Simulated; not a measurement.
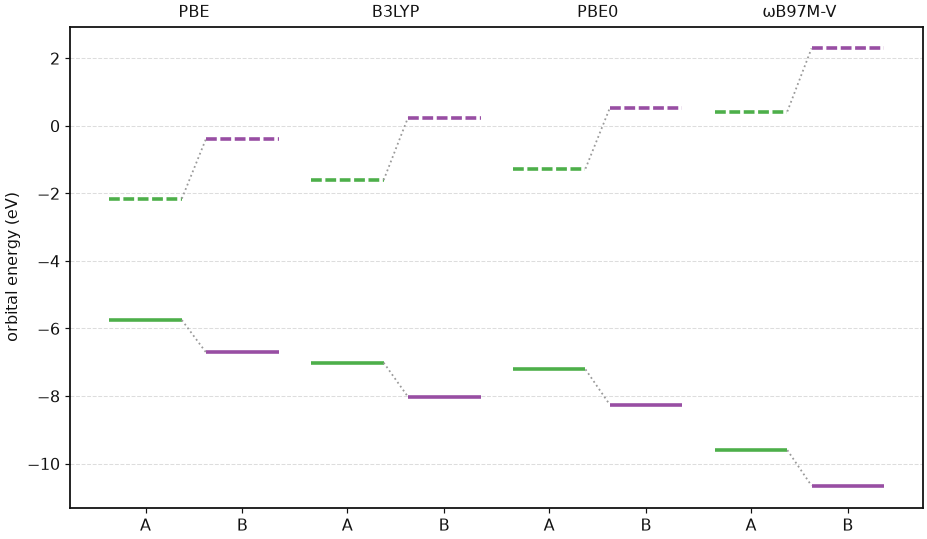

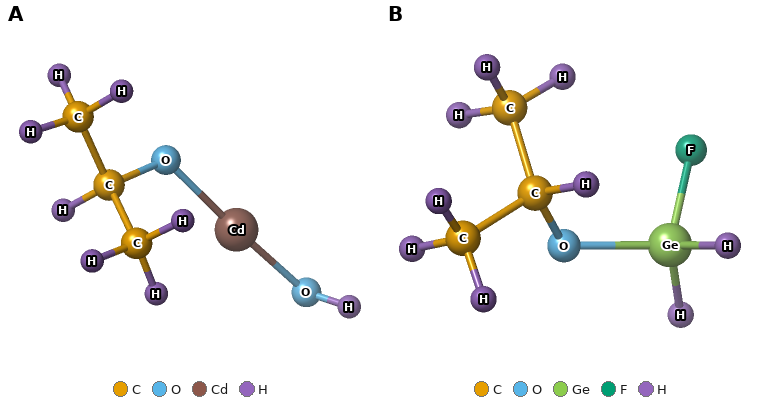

One change: A, C₃H₈CdO₂ (SMILES CC(C)[O][Cd][OH]), becomes B, C₃H₉FGeO (SMILES CC(C)[O][GeH2][F]). CdHO (bound through Cd) on O is replaced by GeH₂F (bound through Ge). HOMO (solid) and LUMO (dashed) computed in def2-TZVPP at PBE0-D4/def2-TZVP geometries, both minima by their frequencies, gas phase. Empty levels above zero depend strongly on the basis.

Question: What does the change do to HOMO and LUMO?

Answer: PBE: the HOMO falls by 0.96 eV, the LUMO rises by 1.78 eV, and the separation goes from 3.59 to 6.33 eV. B3LYP: the HOMO falls by 1.01 eV, the LUMO rises by 1.84 eV, and the separation goes from 5.41 to 8.25 eV. PBE0: the HOMO falls by 1.04 eV, the LUMO rises by 1.79 eV, and the separation goes from 5.94 to 8.77 eV. ωB97M-V: the HOMO falls by 1.05 eV, the LUMO rises by 1.87 eV, and the separation goes from 10.02 to 12.95 eV.

Question: Do the functionals agree on the effect?

Answer: They agree on the direction for both levels; the HOMO shift lies between −1.05 and −0.96 eV and the LUMO shift between 1.78 and 1.87 eV, while the separations themselves differ by up to 6.6 eV between functionals.

Caveats: core potentials past krypton; one conformer of each flexible molecule.
